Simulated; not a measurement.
**K2SO3: one candidate structure**

Aim: relax K2SO3 from this start, Ti2CuSb3 type (P-4m2, No. 115), and see where it ends.

Program: an electronic-structure code. Level of theory: DFT PBE, scalar-relativistic, plane waves, PAW. These are calculated values, not measurements.

2 further runs of the same task are left out: 2 set aside as unsound or not needed. Runs told in other sessions of the task aren't counted.

## 1. Starting point

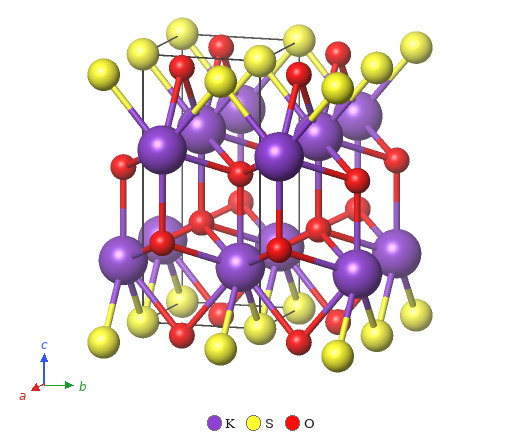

Start, viewed slightly off an axis; potassium purple, sulfur yellow, oxygen red. 2×2×1 cells are drawn. Atoms on the faces are drawn again on the opposite ones.

Structure file:

```
K S O
1.0
     3.73776    0.00000    0.00000
     0.00000    3.73776    0.00000
     0.00000    0.00000    8.23463
K S O
2 1 3
Cartesian
  0.0000 1.8689 6.0236
  1.8689 0.0000 2.2110
  0.0000 0.0000 0.0000
  0.0000 1.8689 3.1580
  1.8689 0.0000 5.0766
  1.8689 1.8689 0.0000
```

This is candidate A: Ti2CuSb3 type (P-4m2, No. 115).

## 2. A first look at the start (candidate A)

File input.yaml:

```yaml
crystal:
  lattice:
    - [3.7377550694, 0.0, 0.0]
    - [0.0, 3.7377550694, 0.0]
    - [0.0, 0.0, 8.234625541]
  atoms:
    - { symbol: K, position: [0.0, 0.5, 0.7315] }
    - { symbol: K, position: [0.5, 0.0, 0.2685] }
    - { symbol: S, position: [0.0, 0.0, 0.0] }
    - { symbol: O, position: [0.0, 0.5, 0.3835] }
    - { symbol: O, position: [0.5, 0.0, 0.6165] }
    - { symbol: O, position: [0.5, 0.5, 0.0] }
basis:
  ecutwfc: 420
kpoints:
  mp_grid: { grid: [6, 6, 2] }
hamiltonian:
  xc: pbe
scf:
  occupations: { method: gaussian, width: 0.1 }
  lower_state_search: "off"
output:
  forces: true
  stress: true
  eigenvalues: true
```

On the command line:

```console
> dft run input.yaml --threads 1 --pin off --max-ram 2560MiB --backend cpu --events-out ev --progress --plain --runs-dir out
```

Output, cut to the lines that bear on the results:

```text
Warning: RAYON_NUM_THREADS=1 ignored (pool sized by the plan → 1); use --threads N
[...]
Pseudopotentials: kind: paw
Pseudopotential: K, paw, valence charge 9, recommended cutoff 420 eV (normal), K.paw
Pseudopotential: S, paw, valence charge 6, recommended cutoff 420 eV (normal), S.paw
Pseudopotential: O, paw, valence charge 6, recommended cutoff 420 eV (normal), O.paw
Functional definition: PBE
[...]
Crystal: 6 atoms, lattice volume = 115.044 Å³
Basis set: ecut = 420 eV, 2235 PW (Γ), exchange–correlation on 50×50×120 points (8 copies of the dense FFT grid, shifted against one another)
Bands: 27, of which v1, the nominal top of the filled ones, is band 21 counted from 1 (20 counted from 0)
Symmetry: 8 space group operations
[...]
Free energy (F): -5670.035885 eV
[...]
E sigma→0 (E₀):  -5669.985728 eV
Entropy (-TS):   -0.100315 eV (-16.719 meV/atom)
Fermi energy:    2.015583 eV
[...]
--- Forces (eV/Å), atoms counted from 1 ---
  atom   1  K     -0.00000000     0.00000000    -1.41200671
  atom   2  K      0.00000000     0.00000000     1.41200671
  atom   3  S      0.00000000     0.00000000     0.00000000
  atom   4  O      0.00000000     0.00000000     0.23814681
  atom   5  O     -0.00000000     0.00000000    -0.23814681
  atom   6  O     -0.00000000     0.00000000     0.00000000
[...]
--- Stress (GPa, compression-positive) ---
       -5.789069       0.000000       0.000000
        0.000000      -5.789069       0.000000
        0.000000       0.000000       4.191218
  P = ⅓ Tr σ = -2.4623 GPa (-24.623 kbar)
--- Band table (eV; the first three rows and the last of 20) ---
[... band rows left out ...]
[...]
```

Run time: 6.8 s. Hardware: 1 thread of Arm Neoverse V1, shared host; peak memory 0.32 GiB.

Read-out: pressure -2.5 GPa, largest force 1.41 eV/Å, gap on this mesh none (metal). Stress or forces are large, so a loose relaxation on a coarse mesh comes first.

(Continued in part 2 of 3.)
